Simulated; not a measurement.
## Ta2CF2 MXene monolayer in a perpendicular field

Aim: how the Ta2CF2 MXene monolayer screens a field along its normal, and what the field does to its bands. A positive field points along +c.

Calculated with an electronic-structure code; plane-wave DFT, PBE-D3(BJ), built-in PAW.

**1. The starting structure**

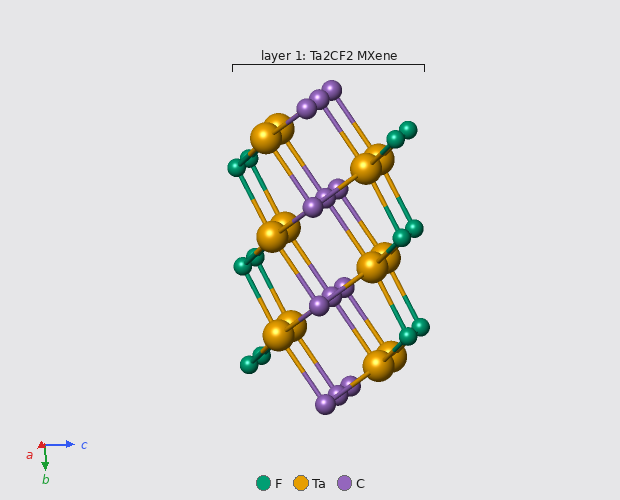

The starting structure, seen from the side, with the c axis across the page (fluorine teal, tantalum orange, carbon purple). 2×3×1 cells are drawn. Some periodic images of atoms are drawn too.

The cell holds 5 atoms: 2 F, 2 Ta and 1 C. Its edges and angles: a = 3.226 Å, b = 3.226 Å, c = 39.986 Å, α = 90.0°, β = 90.0°, γ = 120.0°. Vacuum lies along c.

Structure file:

```cif
data_structure
_symmetry_space_group_name_H-M 'P 1'
_symmetry_Int_Tables_number 1
_cell_length_a 3.2261
_cell_length_b 3.2261
_cell_length_c 39.9858
_cell_angle_alpha 90.000
_cell_angle_beta 90.000
_cell_angle_gamma 120.000
_cell_volume 360.40
loop_
_atom_site_label
_atom_site_type_symbol
_atom_site_fract_x
_atom_site_fract_y
_atom_site_fract_z
_atom_site_occupancy
F1 F 0.33333 0.66667 0.44391 1
Ta2 Ta 0.66667 0.33333 0.46817 1
C3 C 0.00000 0.00000 0.50000 1
Ta4 Ta 0.33333 0.66667 0.53183 1
F5 F 0.66667 0.33333 0.55609 1
```

**2. Relaxation**

The starting cell is a guess, so the in-plane lattice and the atoms are relaxed first, with the slab cut off from its images along the normal.

input.yaml reads:

```yaml
crystal:
  lattice:
    - [3.22608, 0.0, 0.0]
    - [-1.61304, 2.7938672346, 0.0]
    - [0.0, 0.0, 39.9857500326]
  atoms:
    - { symbol: F, position: [0.3333333333, 0.6666666667, 0.4439081419] }
    - { symbol: Ta, position: [0.6666666667, 0.3333333333, 0.4681655285] }
    - { symbol: C, position: [0.0, 0.0, 0.5] }
    - { symbol: Ta, position: [0.3333333333, 0.6666666667, 0.5318344715] }
    - { symbol: F, position: [0.6666666667, 0.3333333333, 0.5560918581] }
  periodic: [true, true, false]
kpoints:
  mp_grid: { grid: [12, 12, 1] }
hamiltonian:
  xc: pbe
  dispersion: d3bj
scf:
  occupations: { method: fermi_dirac, width: 0.05 }
  convergence: { dr2_threshold: 1.0e-09 }
relax:
  f_tol: 0.004
  max_steps: 90
  cell: {}
output:
  write_potential: true
  write_density: true
  volumetric_format: npy
```

The run is started by

```sh
> dft run input.yaml --threads 2 --pin off --max-ram 3072MiB --backend cpu --events-out ev --progress --plain --runs-dir out
```

Numbers of over 12 decimals in the logs are rounded to 6 here.

The program printed:

```text
Warning: relax.cell: scf.convergence.dr2_threshold = 1e-9 eV is looser than the 2.382802411e-10 eV advised for a relaxation that steers and ends on the stress (1e-10 eV for each atom of the cell: 5, times the square of relax.cell.stress_2d_tol = 0.05 N/m over 14.5 Å (the atoms' height at the walk's start and 5 Å past either face), 3.452e-2 GPa, over a crystal's default 0.05). What an SCF threshold leaves in a stress goes as its square root, and in the free energy as the threshold itself, and one threshold admits the most on a small cell: [figures from the program's tests cut] Set scf.convergence.dr2_threshold to 2.382802411e-10 eV or tighter. [rest of the remark cut]
Engine: dft, x86_64-unknown-linux-gnu
Pseudopotentials: kind: paw
Pseudopotential: F, paw, valence charge 7, recommended cutoff 420 eV (normal), F.paw
Pseudopotential: Ta, paw, valence charge 13, recommended cutoff 420 eV (normal), Ta.paw
Pseudopotential: C, paw, valence charge 4, recommended cutoff 420 eV (normal), C.paw
Functional definition: PBE
  parameter kappa = 0.804
  parameter beta = 0.066725
  exchange = pbe_x(kappa = kappa, mu = beta*pi^2/3)
  correlation = pbe_c(beta = beta)
Crystal: 5 atoms, lattice volume = 360.401 Å³
Basis set: ecut = 420 eV, 7177 PW (Γ), exchange–correlation on 48×48×540 points (8 copies of the dense FFT grid, shifted against one another)
Bands: 27, of which v1, the nominal top of the filled ones, is band 22 counted from 1 (21 counted from 0)
Symmetry: 12 space group operations
Space group: P-3m1 (ITA 164), of the structure as read, at distance tolerance 7.1e-5 Å
k-points: 19 of 144
Non-local potential: F, projectors of the file, l = 0: 2, l = 1: 2, l = 2: 1
Non-local potential: Ta, projectors of the file, l = 0: 3, l = 1: 2, l = 2: 2, l = 3: 1
Non-local potential: C, projectors of the file, l = 0: 2, l = 1: 2, l = 2: 1
PAW form: soft (Blöchl's): semilocal exchange-correlation on the pseudo side does not see the compensation charge
PAW one-centre angular grid: F, 110 points (default); XC on 64 Gauss nodes
PAW one-centre angular grid: Ta, 590 points (default); XC on 64 Gauss nodes
PAW one-centre angular grid: C, 110 points (default); XC on 64 Gauss nodes
Initial density: superposition of atomic densities (neutral atoms: chi_scale 0, normalization atom), corrected by the library's trained network
Initial wavefunctions: pseudopotential atomic-orbital guess
Functional: x = pbe(κ = 0.804, μ = 0.219515), c = pbe(β = 0.066725)
SCF iter   1: F=—  HF=-21732.765747 eV  |F-HF|=—  |Δ(HF+E_count)|=         —  Δρ=3.16e-3  dr2=2.16e-1  ethr=1.77e-3  ⟨swp⟩=13.0  Hψ=3868  notcnv=0
preconditioner: auto → LDOS  [metal: Δε(μ)=0.093 eV  Ē_g=8.852 eV  σ=0.050 eV  W_gap=0.42  n_scr=24 (ndim 8)  ℏωp=9.6 eV  f_vac=0.809  D(μ)=3.97/eV (n_scr^D=16)  β→1.0]
SCF iter   2: F=—  HF=-21732.742471 eV  |F-HF|=—  |Δ(HF+E_count)|=   2.33e-2  Δρ=2.55e-3  dr2=2.68e-2  ethr=4.90e-4  ⟨swp⟩=4.7  Hψ=1384  notcnv=0
SCF iter   3: F=—  HF=-21732.740185 eV  |F-HF|=—  |Δ(HF+E_count)|=   2.29e-3  Δρ=1.00e-3  dr2=1.85e-2  ethr=6.10e-5  ⟨swp⟩=3.2  Hψ=1210  notcnv=0
SCF iter   4: F=—  HF=-21732.739500 eV  |F-HF|=—  |Δ(HF+E_count)|=   6.85e-4  Δρ=4.85e-4  dr2=5.83e-3  ethr=4.20e-5  ⟨swp⟩=2.6  Hψ=781  notcnv=0
SCF iter   5: F=—  HF=-21732.739147 eV  |F-HF|=—  |Δ(HF+E_count)|=   3.53e-4  Δρ=1.72e-4  dr2=3.03e-4  ethr=1.33e-5  ⟨swp⟩=3.5  Hψ=1005  notcnv=0
SCF iter   6: F=—  HF=-21732.739315 eV  |F-HF|=—  |Δ(HF+E_count)|=   1.68e-4  Δρ=4.38e-5  dr2=2.50e-5  ethr=6.90e-7  ⟨swp⟩=3.8  Hψ=1183  notcnv=0
SCF iter   7: F=—  HF=-21732.739423 eV  |F-HF|=—  |Δ(HF+E_count)|=   1.08e-4  Δρ=2.25e-5  dr2=2.86e-6  ethr=5.67e-8  ⟨swp⟩=4.0  Hψ=1170  notcnv=0
SCF iter   8: F=—  HF=-21732.739308 eV  |F-HF|=—  |Δ(HF+E_count)|=   1.15e-4  Δρ=6.02e-6  dr2=1.80e-7  ethr=6.50e-9  ⟨swp⟩=3.4  Hψ=1042  notcnv=0
SCF iter   9: F=—  HF=-21732.739309 eV  |F-HF|=—  |Δ(HF+E_count)|=   3.86e-7  Δρ=2.60e-6  dr2=1.76e-8  ethr=4.09e-10  ⟨swp⟩=3.4  Hψ=1130  notcnv=0
SCF iter  10: F=—  HF=-21732.739309 eV  |F-HF|=—  |Δ(HF+E_count)|=   4.13e-8  Δρ=7.77e-7  dr2=1.53e-9  ethr=3.99e-11  ⟨swp⟩=3.5  Hψ=1288  notcnv=0
SCF iter  11: F=-21732.739309 eV  HF=-21732.739309 eV  |F-HF|=2.66e-10  |Δ(HF+E_count)|=   4.51e-9  Δρ=1.23e-7  dr2=5.11e-11  ethr=2.27e-12  ⟨swp⟩=13.6  Hψ=4671  notcnv=0
SCF 1 converged in 11 iterations: F = -21732.739309 eV  dr2 = 5.11e-11
  greatest PAW one-centre occupation: 0.999 electrons in one spin orbital (limit 2), on the Ta atom at site 3 (counted from 0), in its partial waves of l = 0
relax step   1: F+E_penalty+E_count = -21732.73930856 eV  Δ(F+E_penalty+E_count) = +0.000e0 eV  max|allowed force component| = 7.779e0 eV/Å  Δτ_max = 0.0000 Å  P = +7.108 N/m  Ω = 360.401 Å³  fix = [c, alpha, beta]  reactions: c +0.000 N/m  (11 SCF iters, accepted)
Crystal: 5 atoms, lattice volume = 360.399 Å³
Initial density: handed on by an earlier stage of this run
Initial wavefunctions: those handed on with the density
iter 1 solved again at ethr=8.77e-4 eV; its pass at ethr=3.10e-3 eV (dr2=3.86e-1 eV) is discarded
SCF iter   1: F=—  HF=-21735.289400 eV  |F-HF|=—  |Δ(HF+E_count)|=         —  Δρ=1.02e-2  dr2=3.91e-1  ethr=8.77e-4  ⟨swp⟩=2.1  Hψ=4609  notcnv=0
preconditioner: auto → LDOS  [metal: Δε(μ)=0.075 eV  Ē_g=8.996 eV  σ=0.050 eV  W_gap=0.33  n_scr=24 (ndim 8)  ℏωp=9.6 eV  f_vac=0.816  D(μ)=1.15/eV (n_scr^D=8)  β→1.0]
SCF iter   2: F=—  HF=-21735.263290 eV  |F-HF|=—  |Δ(HF+E_count)|=   2.61e-2  Δρ=6.55e-3  dr2=2.50e-1  ethr=8.77e-4  ⟨swp⟩=4.4  Hψ=1297  notcnv=0
SCF iter   3: F=—  HF=-21735.206679 eV  |F-HF|=—  |Δ(HF+E_count)|=   5.66e-2  Δρ=1.45e-3  dr2=1.12e-2  ethr=5.69e-4  ⟨swp⟩=3.9  Hψ=1262  notcnv=0
SCF iter   4: F=—  HF=-21735.206018 eV  |F-HF|=—  |Δ(HF+E_count)|=   6.61e-4  Δρ=3.93e-4  dr2=6.18e-4  ethr=2.54e-5  ⟨swp⟩=3.2  Hψ=1059  notcnv=0
SCF iter   5: F=—  HF=-21735.205896 eV  |F-HF|=—  |Δ(HF+E_count)|=   1.22e-4  Δρ=1.21e-4  dr2=3.43e-5  ethr=1.41e-6  ⟨swp⟩=3.5  Hψ=1177  notcnv=0
SCF iter   6: F=—  HF=-21735.205806 eV  |F-HF|=—  |Δ(HF+E_count)|=   9.06e-5  Δρ=2.95e-5  dr2=3.17e-6  ethr=7.79e-8  ⟨swp⟩=3.8  Hψ=1261  notcnv=0
SCF iter   7: F=—  HF=-21735.205693 eV  |F-HF|=—  |Δ(HF+E_count)|=   1.13e-4  Δρ=9.83e-6  dr2=1.83e-7  ethr=7.22e-9  ⟨swp⟩=3.3  Hψ=1052  notcnv=0
SCF iter   8: F=—  HF=-21735.205694 eV  |F-HF|=—  |Δ(HF+E_count)|=   9.95e-7  Δρ=3.78e-6  dr2=3.15e-8  ethr=4.16e-10  ⟨swp⟩=3.7  Hψ=1294  notcnv=0
SCF iter   9: F=—  HF=-21735.205694 eV  |F-HF|=—  |Δ(HF+E_count)|=   2.72e-8  Δρ=9.48e-7  dr2=2.12e-9  ethr=7.16e-11  ⟨swp⟩=3.6  Hψ=1127  notcnv=0
[...]
SCF iter   8: F=—  HF=-21735.483589 eV  |F-HF|=—  |Δ(HF+E_count)|=   7.82e-8  Δρ=1.13e-6  dr2=3.48e-9  ethr=2.02e-10  ⟨swp⟩=3.0  Hψ=968  notcnv=0  defer=2
SCF iter   9: F=-21735.483589 eV  HF=-21735.483589 eV  |F-HF|=1.82e-9  |Δ(HF+E_count)|=   6.91e-8  Δρ=3.24e-7  dr2=2.94e-10  ethr=2.27e-12  ⟨swp⟩=15.3  Hψ=5080  notcnv=0
SCF 3 converged in 9 iterations: F = -21735.483589 eV  dr2 = 2.94e-10
relax step   3: F+E_penalty+E_count = -21735.48358934 eV  Δ(F+E_penalty+E_count) = -2.779e-1 eV  max|allowed force component| = 1.134e0 eV/Å  Δτ_max = 0.1986 Å  P = +1.657 N/m  Ω = 350.110 Å³  energy of the carried Pulay correction = +5.396e-3 eV  fix = [c, alpha, beta]  reactions: c +0.000 N/m  (9 SCF iters, accepted)
[...]
relax step   4: F+E_penalty+E_count = -21735.50543895 eV  Δ(F+E_penalty+E_count) = -2.185e-2 eV  max|allowed force component| = 3.364e-1 eV/Å  Δτ_max = 0.0339 Å  P = -1.254 N/m  Ω = 351.853 Å³  energy of the carried Pulay correction = +4.471e-3 eV  fix = [c, alpha, beta]  reactions: c -0.000 N/m  (9 SCF iters, accepted)
[...]
relax step   5: F+E_penalty+E_count = -21735.51097566 eV  Δ(F+E_penalty+E_count) = -5.537e-3 eV  max|allowed force component| = 1.100e-2 eV/Å  Δτ_max = 0.0157 Å  P = +0.098 N/m  Ω = 350.880 Å³  energy of the carried Pulay correction = +4.987e-3 eV  fix = [c, alpha, beta]  reactions: c +0.000 N/m  (8 SCF iters, accepted)
[...]
relax step   6: F+E_penalty+E_count = -21735.51095175 eV  Δ(F+E_penalty+E_count) = +2.391e-5 eV  max|allowed force component| = 2.014e-2 eV/Å  Δτ_max = 0.0027 Å  P = -0.011 N/m  Ω = 350.930 Å³  energy of the carried Pulay correction = +4.960e-3 eV  fix = [c, alpha, beta]  reactions: c -0.000 N/m  (6 SCF iters, accepted)
[...]
relax step   7: F+E_penalty+E_count = -21735.51095024 eV  Δ(F+E_penalty+E_count) = +1.512e-6 eV  max|allowed force component| = 1.222e-4 eV/Å  Δτ_max = 0.0014 Å  P = -0.001 N/m  Ω = 350.973 Å³  energy of the carried Pulay correction = +4.937e-3 eV  fix = [c, alpha, beta]  reactions: c -0.000 N/m  (5 SCF iters, accepted)
[...]
relax step   8: F+E_penalty+E_count = -21735.50650778 eV  Δ(F+E_penalty+E_count) = +4.442e-3 eV  max|allowed force component| = 4.407e-4 eV/Å  Δτ_max = 0.0000 Å  P = -0.093 N/m  Ω = 350.973 Å³  fix = [c, alpha, beta]  reactions: c -0.000 N/m  stress off target by 9.25e-2 N/m on what of the cell is left free  SCF on the basis re-selected at this cell (its energy is not comparable with the rows above)  (5 SCF iters)
[...]
relax step   9: F+E_penalty+E_count = -21735.50666876 eV  Δ(F+E_penalty+E_count) = -1.610e-4 eV  max|allowed force component| = 2.047e-3 eV/Å  Δτ_max = 0.0009 Å  P = -0.005 N/m  Ω = 350.729 Å³  energy of the carried Pulay correction = +1.415e-4 eV  fix = [c, alpha, beta]  reactions: c -0.000 N/m  (5 SCF iters, accepted)
iter 1 solved again at ethr=1.11e-7 eV; its pass at ethr=3.10e-3 eV (dr2=4.89e-5 eV) is discarded
SCF iter   1: F=—  HF=-21735.506532 eV  |F-HF|=—  |Δ(HF+E_count)|=         —  Δρ=2.81e-6  dr2=4.76e-9  ethr=1.11e-7  ⟨swp⟩=7.9  Hψ=6705  notcnv=0
eigensolver tolerance schedule: the retry pair's looser diagonalisation over-reported the residual by 10272.99 of it (diagonalisation noise at 0.58 of the residual, at the tolerance the schedule requests for it); recorded, not acted on — ethr = c·dr2/N_el stays at c = 1.0e-1
SCF iter   2: F=—  HF=-21735.506540 eV  |F-HF|=—  |Δ(HF+E_count)|=   8.36e-6  Δρ=2.40e-6  dr2=1.11e-8  ethr=1.08e-11  ⟨swp⟩=7.1  Hψ=2405  notcnv=0
SCF iter   3: F=-21735.506540 eV  HF=-21735.506540 eV  |F-HF|=4.43e-9  |Δ(HF+E_count)|=   2.80e-9  Δρ=3.52e-7  dr2=1.38e-10  ethr=2.27e-12  ⟨swp⟩=16.8  Hψ=5756  notcnv=0
SCF 10 converged in 3 iterations: F = -21735.506540 eV  dr2 = 1.38e-10
relax step  10: F+E_penalty+E_count = -21735.50654014 eV  Δ(F+E_penalty+E_count) = +1.286e-4 eV  max|allowed force component| = 2.063e-3 eV/Å  Δτ_max = 0.0000 Å  P = -0.008 N/m  Ω = 350.729 Å³  fix = [c, alpha, beta]  reactions: c -0.000 N/m  stress off target by 7.92e-3 N/m on what of the cell is left free  SCF on the basis re-selected at this cell (its energy is not comparable with the rows above)  (3 SCF iters)
basis re-selected at this cell: Δ(F+E_penalty+E_count) = +1.286e-4 eV, ΔP = -0.002 N/m vs the last step (what re-selecting the basis moved, of the pressure what is left beyond the Pulay correction that the steps carried, after the strain that the cell walked since its last selection, with what the two solves' SCF thresholds leave and, on support functions, any second-order correction that the steps lacked; it is no m [...]
WARN: The output density's exchange-correlation potential varies sharply where the density is thin. Do not read a vacuum level from v_tot or v_xc, or from such a field of the output density. On a cell that repeats whose density bears no net charge and no dipole along the vacuum's axis use v_es (v_loc + v_h of the components); under efield.dipole_correction with no amplitude use v_es + v_field, which holds any externa [...]
SCF converged after 3 iterations
Free energy (F): -21735.506540 eV
Harris-Foulkes:  -21735.506540 eV  (|F-HF|=4.43e-9)
Internal energy: -21735.497511 eV  (E = F + TS)
E sigma→0 (E₀):  -21735.502026 eV
Entropy (-TS):   -0.009029 eV (-1.806 meV/atom)
Fermi energy:    -3.789417 eV
--- Per-component energies (eV) ---
  E_band       = -1141.252028
  E_kinetic    = 1239.847953
  E_local      = -162813.458850  (includes V_loc(G=0)·N_el)
  E_nonlocal   = 203.906657
  E_hartree    = 80634.336156
  E_xc         = -646.409948
  E_vxc        = -674.654326  (∫ρ·V_xc dr)
  E_paw        = -17294.037732  (= ΣΔE_a)
  E_vpaw       = -365.570170  (= ΣTr[D̂ρ^β])
  E_aug_tail   = 0.004448  (compensation charges beyond the density's cutoff)
  E_ewald      = 76941.375232
  E_disp       = -1.061427  (pairwise vdW)
  E_smearing   = -0.009029  (= −TS)
  E_closure    = 0.000000  (closes the sum)
  Σ components = -21735.506540   (vs F -21735.506540, Δ=0.00e0)
--- Forces (eV/Å), atoms counted from 1 ---
  atom   1  F      0.00000000     0.00000000     0.00005155
  atom   2  Ta    -0.00000000    -0.00000000    -0.00206269
  atom   3  C      0.00000000     0.00000000     0.00000000
  atom   4  Ta     0.00000000     0.00000000     0.00206269
  atom   5  F     -0.00000000    -0.00000000    -0.00005155
  max |Σ_I F_I| component: 2.31e-18 eV/Å
--- 2D stress c σ (N/m, compression-positive) ---
       -0.007918       0.000000      -0.000000
        0.000000      -0.007918      -0.000000
       -0.000000      -0.000000      -0.000000
  P = ½ c Tr σ = -0.0079 N/m
--- Band table (eV; the first three rows and the last of 19) ---
  k-point 0: bands = [... 18 lower, -8.9951, -8.9951, -5.5628, -5.5628, -4.4425, -3.2271, -2.5087, -2.5087, ... 1 higher]
  k-point 1: bands = [... 18 lower, -9.2116, -9.0271, -5.8069, -5.4007, -4.4078, -2.9330, -2.7168, -2.5150, ... 1 higher]
  k-point 2: bands = [... 18 lower, -9.5685, -9.0785, -6.3347, -4.9407, -4.3223, -3.1150, -2.5558, -2.4057, ... 1 higher]
  k-point 18: bands = [... 18 lower, -10.0098, -8.9247, -5.0016, -4.4743, -4.4743, -1.8425, -1.7136, -1.7136, ... 1 higher]
  the weakly bound empty levels are not read free of the cell's end (no_gap_told)
--- Relaxed structure (8 steps of the walk, 8 accepted, 2 SCFs on fresh bases) ---
  F+E_penalty+E_count = -21735.50654014 eV   max|allowed force component| = 2.063e-3 eV/Å   (the final SCF, on the basis selected at the relaxed cell)
  cell:  # Å, volume = 350.7287 Å³
    - [3.182495, 0, 0]
    - [-1.591248, 2.756122, 0]
    - [0, 0, 39.9857500326]
  atoms:
    - { symbol: F, position: [0.333333, 0.666667, 0.437434] }
    - { symbol: Ta, position: [0.666667, 0.333333, 0.472641] }
    - { symbol: C, position: [0, 0, 0.500000] }
    - { symbol: Ta, position: [0.333333, 0.666667, 0.527359] }
    - { symbol: F, position: [0.666667, 0.333333, 0.562566] }
```

The job ended after 49 s (2 threads of Intel Xeon Platinum 8559C (Emerald Rapids), shared host; peak memory 0.71 GiB; 93 s of CPU time).

The steps of the relaxation:

| step | energy less that of the first step (eV) | largest force component (eV/Å) | volume (Å³) |
| --- | --- | --- | --- |
| 1 | 0.0000 | 7.7786 | 360.40 |
| 2 | -2.4664 | 1.8406 | 360.40 |
| 3 | -2.7443 | 1.1340 | 350.11 |
| 4 | -2.7661 | 0.3364 | 351.85 |
| 5 | -2.7717 | 0.0110 | 350.88 |
| 6 | -2.7716 | 0.0201 | 350.93 |
| 7 | -2.7716 | 0.0001 | 350.97 |
| 8* | -2.7672 | 0.0004 | 350.97 |
| 9 | -2.7674 | 0.0020 | 350.73 |
| 10* | -2.7672 | 0.0021 | 350.73 |

Relaxation steps marked * repeat the geometry before them on a plane-wave basis chosen anew for their cell, so energy and pressure can jump there.

The run keeps the 12 symmetry operations that it works with, so distortions that break them were not tested.

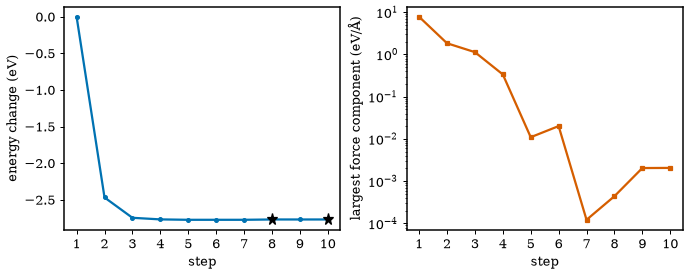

Energy and largest force along the relaxation. Stars mark steps on a basis chosen anew.

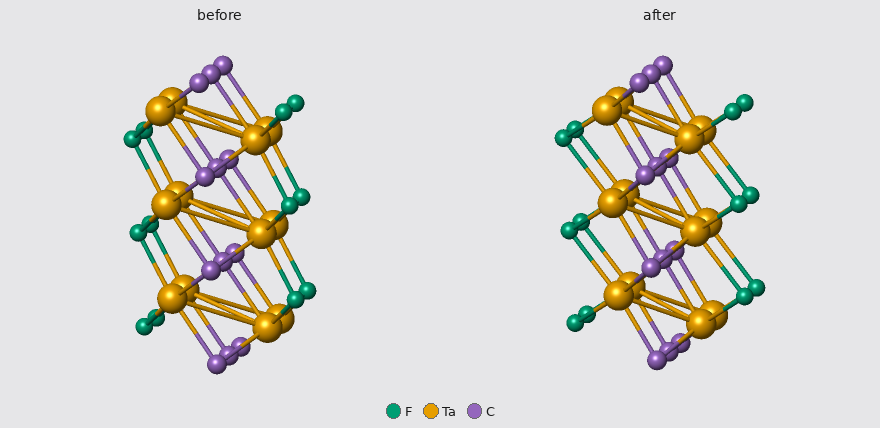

Before and after, at one scale.

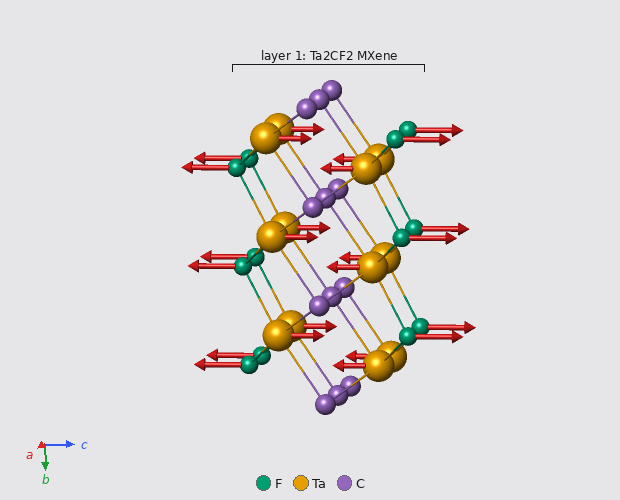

Displacements in the relaxation, exaggerated, measured against the changing cell; the longest in the cell stands for 0.26 Å. 2×3×1 cells are drawn. Some periodic images of atoms are drawn too.

| cell as run | before | after | change |
| --- | --- | --- | --- |
| a (Å) | 3.226 | 3.182 | -1.4 % |
| b (Å) | 3.226 | 3.182 | -1.4 % |

The atoms that moved most (Å, along periodic axes as changes of fractional coordinates times the final cell, across vacuum about the mean position):

| atom | dx | dy | dz | length |
| --- | --- | --- | --- | --- |
| F1 | 0.000 | 0.000 | -0.259 | 0.259 |
| F5 | 0.000 | 0.000 | 0.259 | 0.259 |
| Ta4 | 0.000 | 0.000 | -0.179 | 0.179 |
| Ta2 | 0.000 | 0.000 | 0.179 | 0.179 |

Final coordinates:

```xyz
5
Lattice="3.1825 0.0000 0.0000 -1.5912 2.7561 0.0000 0.0000 0.0000 39.9858" Properties=species:S:1:pos:R:3
F     0.0000    1.8374   17.4911
Ta    1.5912    0.9187   18.8989
C     0.0000    0.0000   19.9929
Ta    0.0000    1.8374   21.0869
F     1.5912    0.9187   22.4946
```

Numbers from this step:

- energy at zero smearing: -21735.5020 eV

The lattice constant a goes from 3.226 to 3.182 Å.

(Continued in part 2 of 2.)

[Logs are printed without paths, hosts, clocks, repeated set-up lines and the standing remarks that a program may print on its own settings, such as how far it seeks lower states.]

[Hosts, paths, dates, database ids (printed as entryN), source tags and the programs' standing remarks are cut or masked in the printed files.]

[Maps of the electrostatic potential energy from the program leave out the sawtooth potential of an applied field or a dipole correction, so their vacuum need not be flat; planar profiles and work functions include it.]
